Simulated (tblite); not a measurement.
# C$_{2}$H$_{6}$AlCl (charge +1): frequency calculation

C$_{2}$H$_{6}$AlCl, charge +1, multiplicity 2, computed with GFN2-xTB harmonic vibrations, gas phase (tblite 0.8.0).

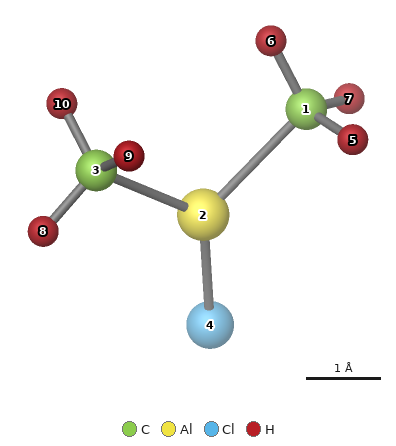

Figure 1. The structure (ball-and-stick view, seen at a tilt; atoms are numbered from 1 in the order of the input). Sticks mark near contacts. Bond lengths as drawn: Al–C 2.04 to 2.05 Å, Al–Cl 1.99 Å and C–H 1.09 Å.

## Input file
```
{"job": {"kind": "ir", "xc": "GFN2-xTB", "basis": "xTB"}, "charge": 1, "multiplicity": 2}
C     -1.359910    -0.459996     0.627799
Al    -0.176459     0.950429    -0.266490
C      1.503186    -0.189503    -0.480940
Cl    -0.590840     2.836247    -0.740151
H     -1.219348    -0.351560     1.705207
H     -1.088267    -1.462837     0.298008
H     -2.383256    -0.201964     0.345775
H      2.305638     0.510706    -0.726460
H      1.708538    -0.722901     0.448838
H      1.334072    -0.893827    -1.298134
```

The first line tells a small driver script what to run in tblite; the rest is the geometry in Å.

Run on 1 CPU thread, shared host.

Launch command:
```bash
OMP_NUM_THREADS=1 python <driver script> task.json out
```

## What the program printed
```
mode    cm-1     km/mol
  1      24.8      0.18
  2      82.9      2.21
  3     104.1      0.17
  4     151.2      2.17
  5     210.8      0.00
  6     436.6      2.20
  7     490.1      0.75
  8     536.8     13.76
  9     550.3     49.50
 10     585.5     43.03
 11     608.3     10.08
 12     719.0    158.46
 13    1088.6     47.63
 14    1175.6     30.57
 15    1318.2     35.70
 16    1320.5      9.12
 17    1331.7     10.77
 18    1335.8     10.72
 19    2936.4    147.27
 20    2941.1     56.24
 21    2962.4      5.30
 22    2963.2     10.71
 23    2971.4     12.49
 24    2984.9      6.22
ZPE 178.424  H(298)-E 201.407  G(298)-E 92.897 kJ/mol  S 363.95 J/(mol K)
```

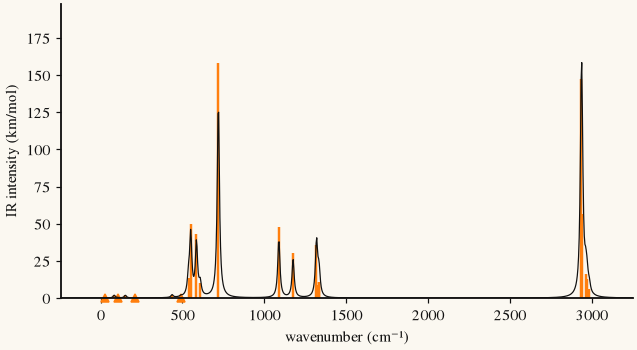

Figure 2. Harmonic infrared spectrum, unscaled: sticks (degenerate modes added up, dark ones marked on the axis) with a Lorentzian envelope of 16 cm⁻¹ full width, scaled to the tallest stick. 24 modes from 25 to 2985 cm⁻¹, none imaginary. The strongest line is at 719 cm⁻¹ (158 km/mol).

## Key numbers

```json
{"quantity": "outcome", "value": "converged"}
{"quantity": "total energy", "value": "−340.7681 eV"}
{"quantity": "zero-point energy", "value": "42.6440 kcal/mol"}
{"quantity": "peak memory", "value": "0.39 GiB"}
```

Cost: the GFN2-xTB harmonic vibrations run behind this (10 atoms in its input) took 0.42 s of wall time on one thread of Arm Neoverse N1. The machine was shared with other jobs.
